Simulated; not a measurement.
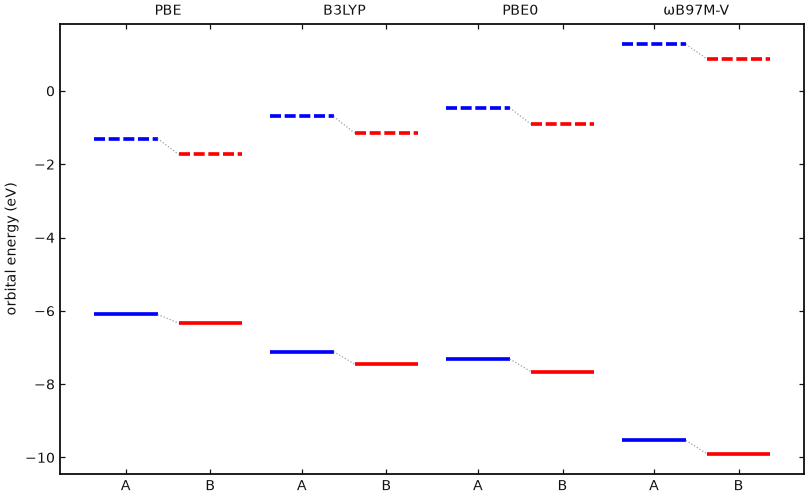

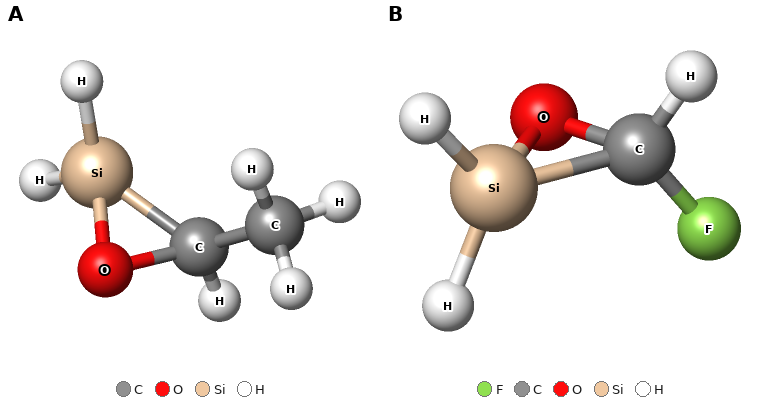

One change: A, C₂H₆OSi (SMILES C[C@H]1O[SiH2]1), becomes B, CH₃FOSi (SMILES F[C@H]1O[SiH2]1). CH₃ on C is replaced by F. HOMO (solid) and LUMO (dashed) computed in def2-TZVPP at PBE0-D4/def2-TZVP geometries, both minima by their frequencies, gas phase. Empty levels above zero depend strongly on the basis.

Q: What does the change do to HOMO and LUMO?

A: PBE: the HOMO falls by 0.23 eV, the LUMO falls by 0.43 eV, and the separation goes from 4.80 to 4.60 eV. B3LYP: the HOMO falls by 0.34 eV, the LUMO falls by 0.45 eV, and the separation goes from 6.42 to 6.30 eV. PBE0: the HOMO falls by 0.34 eV, the LUMO falls by 0.45 eV, and the separation goes from 6.86 to 6.75 eV. ωB97M-V: the HOMO falls by 0.37 eV, the LUMO falls by 0.40 eV, and the separation goes from 10.81 to 10.77 eV.

Q: Do the functionals agree on the effect?

A: They agree on the direction for both levels; the HOMO shift lies between −0.37 and −0.23 eV and the LUMO shift between −0.45 and −0.40 eV, while the separations themselves differ by up to 6.2 eV between functionals.
